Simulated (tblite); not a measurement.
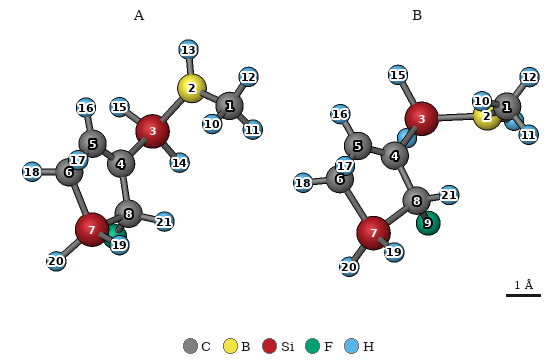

Two geometries of C₅H₁₂BFSi₂, drawn at one scale. One is the start of a relaxation, the other its converged end. A ball-and-stick model, seen from a free direction.

Computed with GFN2-xTB geometry optimisation, gas phase (tblite). 

Which geometry has the lower energy?

Structure B is the relaxed one. H13 moves most after the best rigid fit: 2.76 Å. Largest moves by element: H 2.76 Å, F 1.15 Å, B 1.05 Å, C 0.57 Å, Si 0.46 Å. Some distances before and after: Si7–C8 1.850 → 1.925 Å, C6–Si7 1.846 → 1.906 Å, Si3–C4 1.851 → 1.897 Å, B2–Si3 1.927 → 1.964 Å. Bond angles that change, for instance: B2–Si3–H14 109.6° → 117.1°, B2–C1–H10 108.9° → 115.4°, F9–C8–H21 110.5° → 104.2°. Among other motions, torsion angles change about B2–Si3 by about 105°, Si3–C4 by about 70°, C1–B2 by about 60°. Over 224 geometry steps the energy falls by 0.439 eV.

Timing: the GFN2-xTB geometry optimisation behind this (21 atoms in its input) took 3.8 s of wall time on one thread of Arm Neoverse N1, with a peak memory of 0.18 GiB. The host was shared, so the time is rough.
